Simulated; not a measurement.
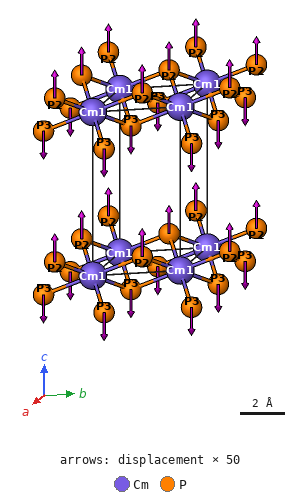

This is a relaxation of solid CmP₂ (built on the CdI2 type). The starting structure is drawn; purple arrows show the displacements (the part carried along by the change of the cell is left out), 50 times their true length.

The picture is a ball-and-stick view of the cell of the calculation, seen slightly off an axis.

Case: volume × 0.980.

The calculation used DFT PBEsol, scalar-relativistic, plane waves, PAW. (plane-wave cutoff 420 eV; k-point mesh 8 × 8 × 4; occupations gaussian; smearing width 0.05 eV; collinear spin; cell relaxed at fixed volume; force threshold 0.01 eV/Å; at most 40 steps)

### What happened in the run?

Over 2 accepted moves (3 points after the start) the energy falls by 1.6 meV per atom. The largest force component goes from 0.11 to 0.0083 eV/Å. Pressure: 0.65 GPa at the start and 0.02 GPa at the end. The SCF was repeated once at an unchanged geometry on a basis and grid sized afresh for the cell, which shifted the energy by less than 0.05 meV per atom at most. The largest moves relative to the cell, 0.028 Å, are those of P2 and P3. P3 goes along −c. Cm stays in place. The drawn cell changes at constant volume: a = b 4.142 → 4.159 Å (+0.4 %), c 7.862 → 7.797 Å (−0.8 %). Near-neighbour distances that change, for instance: Cm1–P2 2.639 → 2.655 Å. The space group stays P-3m1 (No. 164). The run may lie on a higher electronic state than the lowest, so the end point isn't shown to be the ground-state structure. The run took of the order of 60 core-seconds on a shared host.
